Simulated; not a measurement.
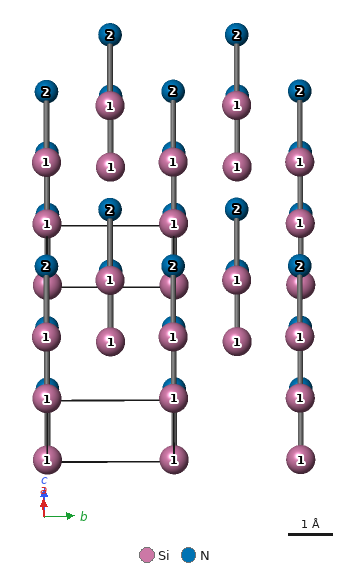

Starting structure of solid SiN (a generated structure, set up in I4mm). A ball-and-stick model of the conventional cell (2 times the calculation's cell), repeated 2 × 2 × 2 with one cell outlined, seen from a free direction. Lengths and directions refer to the drawn axes.

The calculation used an electronic-structure code, DFT PBE, scalar-relativistic, plane waves, PAW; settings changed.

Input file:
```yaml
crystal:
  lattice:
    - [-1.4686953991, 1.4686953991, 2.3173308989]
    - [1.4686953991, -1.4686953991, 2.3173308989]
    - [1.4686953991, 1.4686953991, -2.3173308989]
  atoms:
    - { symbol: Si, position: [0.011515491, 0.011515491, 0.0] }
    - { symbol: "N", position: [0.416484509, 0.416484509, 0.0] }
basis:
  ecutwfc: "600 eV"
kpoints:
  mp_grid: { grid: [26, 26, 26] }
hamiltonian:
  xc: pbe
scf:
  occupations: { method: gaussian, width: 0.1 }
output:
  forces: true
  eigenvalues: true
  stress: true
relax:
  adjacent_minimum: "off"
  f_tol: 0.01
  max_steps: 80
  cell: { stress_tol: 0.05 }
```

Command:
```bash
dft run input.yaml --threads 1 --pin off --max-ram 2048MiB --backend cpu --events-out ev --progress --plain --runs-dir out
```

**Where does the relaxation end?**

The largest moves relative to the cell, 0.006 Å, are those of Si1 and N2. N2 goes along +c. By element the largest moves are N 0.006 Å, Si 0.006 Å. The drawn cell changes at constant volume: a = b 2.937 → 2.946 Å (+0.3 %), c 4.635 → 4.604 Å (−0.7 %). The space group stays I4mm (No. 107). After 3 accepted moves (4 points after the start) the energy has fallen by 0.6 meV per atom. The largest force component goes from 0.062 to 0.0035 eV/Å. The pressure goes from 0.14 to −0.01 GPa. The SCF was repeated once at an unchanged geometry on a basis and grid sized afresh for the cell, which shifted the energy by less than 0.05 meV per atom at most. The run took 2.9 min on 1 thread of Arm Neoverse V2 (shared host), peak memory 0.9 GiB.

History of the run:

```tsv
step	E − E(0), meV/atom	largest force component, eV/Å	pressure, GPa	volume, Å³/atom	note
0	0.00	0.0616	0.14	9.997	
1	-0.54	0.0102	0.25	9.980	
2	-0.58	0.0053	0.04	9.990	
3	-0.59	0.0035	-0.01	9.993	
4	-0.58	0.0035	-0.01	9.993	same geometry, new basis
```

The structure at the end:

```
Si N
1.0
    -1.47320    1.47320    2.30211
     1.47320   -1.47320    2.30211
     1.47320    1.47320   -2.30211
Si N
1 1
Direct
  0.01025 0.01025 0.00000
  0.41775 0.41775 0.00000
```
